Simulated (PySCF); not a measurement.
**Run report: C$_{5}$H$_{10}$O$_{2}$, NMR shielding calculation**

The run: NMR shielding calculation of C$_{5}$H$_{10}$O$_{2}$. Method and program: GIAO PBE0/cc-pVDZ NMR shielding, non-relativistic, gas phase (PySCF 2.14.0).

The geometry comes from this level: PBE0-D3(BJ)/def2-SVP. Figures and captions count atoms from 1; the log counts them from 0 in places.

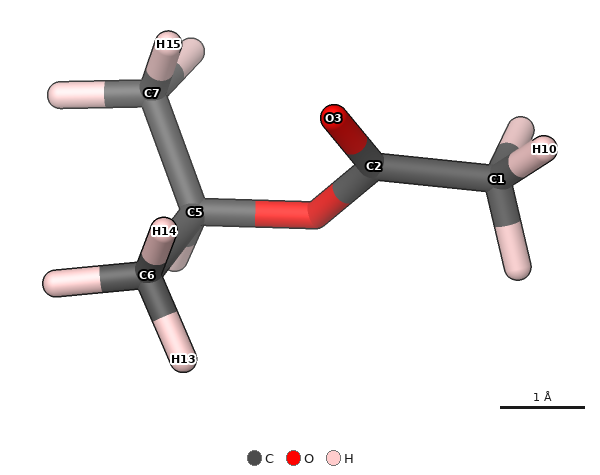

The structure as given in the input (stick view, seen at a tilt; atoms are numbered from 1 in the order of the input).

The input
```
{"job": {"xc": "PBE0", "basis": "cc-pVDZ", "kind": "nmr", "pop": false}, "charge": 0, "multiplicity": 1}
C      2.600706    -0.802468     0.301030
C      1.352162     0.030726     0.381218
O      1.048130     0.721822     1.319694
O      0.633145    -0.092263    -0.739356
C     -0.596645     0.641544    -0.905623
C     -1.652145     0.199534     0.091624
C     -0.357790     2.140663    -0.928913
H      3.271703    -0.381482    -0.463453
H      2.357808    -1.827750    -0.009935
H      3.105297    -0.802351     1.273711
H     -0.912003     0.323240    -1.911414
H     -2.623013     0.640833    -0.179984
H     -1.760327    -0.895212     0.076324
H     -1.391803     0.516705     1.109837
H     -0.064638     2.510430     0.062318
H     -1.279029     2.655222    -1.240506
H      0.432758     2.392800    -1.651226
```

The first line tells a small driver script what to run in PySCF; the rest is the geometry in Å.

Machine: 1 CPU thread, shared host.

Command:
```bash
OMP_NUM_THREADS=1 python <driver script> task.json out
```

Output
```
coarse grid: 13808 points
cycle   1  E = -346.4728959099  dE =  8.934e-01  |g| = 8.944e-01  |ddm| = 7.223e+00
cycle   2  E = -346.1796025459  dE =  2.933e-01  |g| = 1.534e+00  |ddm| = 2.955e+00
cycle   3  E = -346.6174617477  dE = -4.379e-01  |g| = 2.821e-01  |ddm| = 1.906e+00
cycle   4  E = -346.6329515183  dE = -1.549e-02  |g| = 7.251e-02  |ddm| = 3.991e-01
cycle   5  E = -346.6337446901  dE = -7.932e-04  |g| = 2.725e-02  |ddm| = 1.035e-01
cycle   6  E = -346.6339074313  dE = -1.627e-04  |g| = 3.828e-03  |ddm| = 4.328e-02
cycle   7  E = -346.6339105131  dE = -3.082e-06  |g| = 8.827e-04  |ddm| = 6.173e-03
final grid: 132176 points
cycle   8  E = -346.6417777846  dE = -1.711e-05  |g| = 1.233e-02  |ddm| = 5.885e-02
cycle   9  E = -346.6417441119  dE =  3.367e-05  |g| = 1.812e-02  |ddm| = 4.027e-02
cycle  10  E = -346.6418097151  dE = -6.560e-05  |g| = 2.058e-03  |ddm| = 2.325e-02
cycle  11  E = -346.6418105334  dE = -8.183e-07  |g| = 4.291e-04  |ddm| = 2.813e-03
cycle  12  E = -346.6418105661  dE = -3.271e-08  |g| = 1.342e-04  |ddm| = 6.290e-04
cycle  13  E = -346.6418105697  dE = -3.529e-09  |g| = 2.545e-05  |ddm| = 1.883e-04
cycle  14  E = -346.6418105698  dE = -1.415e-10  |g| = 8.607e-06  |ddm| = 4.811e-05
```

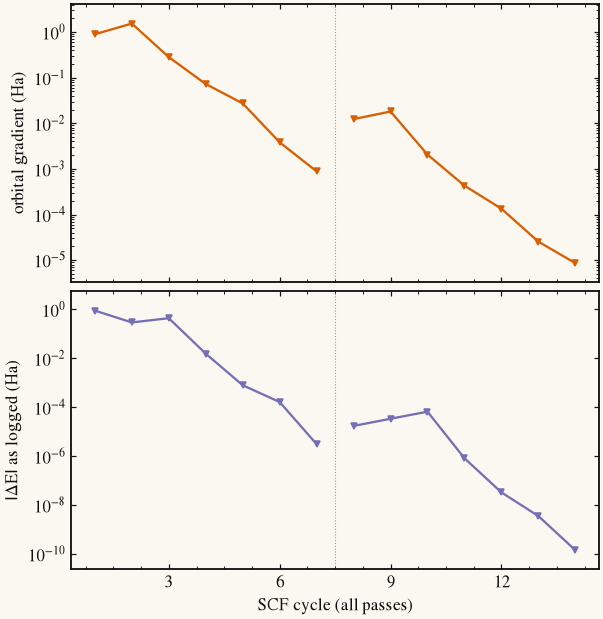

Convergence of the self-consistent field: orbital gradient and size of the energy change against the SCF cycle. The dotted line marks the change from a coarse to the final integration grid. The first 7 cycles use a coarse grid, the final grid takes over at cycle 8, and the field converges after 14 cycles in all.

```
converged SCF energy = -346.6418105698

GIAO shielding tensors (ppm)
atom      isotropic    diamagn.    paramagn.     s11        s22        s33       span
  0 C      174.912     248.743     -73.831    151.810    169.274    203.651     51.840
  1 C       31.971     255.841    -223.869    -60.767     67.028     89.653    150.420
  2 O      -87.663     404.445    -492.109   -367.919   -182.449    287.378    655.297
  3 O      130.403     398.016    -267.613    -11.700    172.250    230.661    242.361
  4 C      124.884     243.989    -119.105     91.992    114.476    168.185     76.193
  5 C      176.096     249.162     -73.065    157.645    175.059    195.584     37.939
  6 C      176.324     247.427     -71.104    157.784    175.376    195.811     38.027
  7 H       29.397      28.090       1.307     26.063     28.462     33.667      7.604
  8 H       29.489      30.299      -0.809     25.747     28.978     33.743      7.995
  9 H       29.873      27.703       2.169     26.070     28.407     35.141      9.071
 10 H       27.306      31.858      -4.551     24.594     26.301     31.023      6.429
 11 H       30.513      30.143       0.370     26.471     28.429     36.638     10.168
 12 H       30.159      32.425      -2.266     26.453     28.143     35.882      9.429
 13 H       28.876      33.030      -4.153     24.517     29.370     32.742      8.224
 14 H       28.886      31.453      -2.567     24.550     29.386     32.722      8.172
 15 H       30.524      28.764       1.760     26.473     28.449     36.650     10.177
 16 H       30.192      29.730       0.462     26.455     28.190     35.930      9.475
```

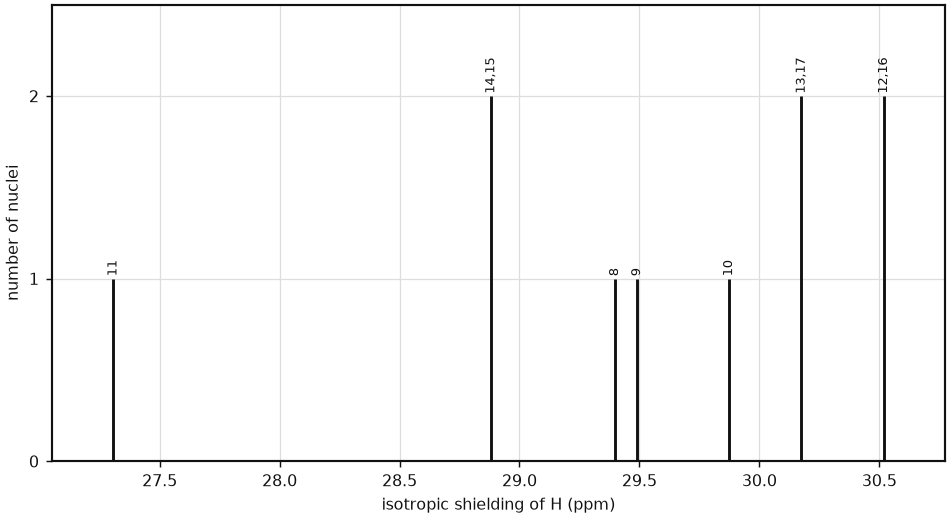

Isotropic shieldings of the hydrogen nuclei in this fixed geometry, labelled by atom number; shielding grows to the right, so chemical shift grows to the left. The least shielded is H11 (27.3 ppm), the most shielded H16 (30.5 ppm).

Summary

```tsv
quantity	value
outcome	converged
total energy	−346.641811 hartree
HOMO	−7.41 eV
LUMO	0.68 eV
dipole moment	1.74 D
isotropic shielding, C	32.0 to 176.3 ppm
isotropic shielding, O	−87.7 to 130.4 ppm
isotropic shielding, H	27.3 to 30.5 ppm
wall time	15 s
peak memory	0.9 GiB
```

Hardware: one thread of Arm Neoverse V2. The machine was shared with other jobs.
